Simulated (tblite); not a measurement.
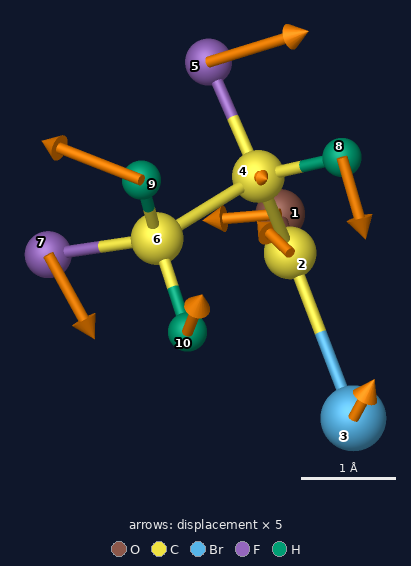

This is a relaxation of C3H3BrF2O. The starting structure is drawn; orange arrows show the displacements, 5 times their true length. The two geometries are superimposed by the best rigid fit.

A ball-and-stick model, seen from a free direction.

Computed with GFN2-xTB geometry optimisation, gas phase in tblite 0.8.0. 

Q: What did the optimiser do to the structure, and how much energy did it gain?

A: The atom that moves furthest after the best rigid fit is H9 (0.27 Å). By element the largest moves are H 0.27 Å, F 0.26 Å, O 0.18 Å, C 0.13 Å, Br 0.11 Å. Some distances before and after: C2–Br3 1.907 → 1.958 Å, O1–C2 1.216 → 1.173 Å, C6–F7 1.399 → 1.364 Å, C2–C4 1.479 → 1.511 Å. Bond angles that change, for instance: Br3–C2–C4 119.1° → 109.7°, O1–C2–C4 122.8° → 129.7°, H9–C6–H10 105.6° → 111.1°. Over 53 geometry steps the energy falls by 0.298 eV.
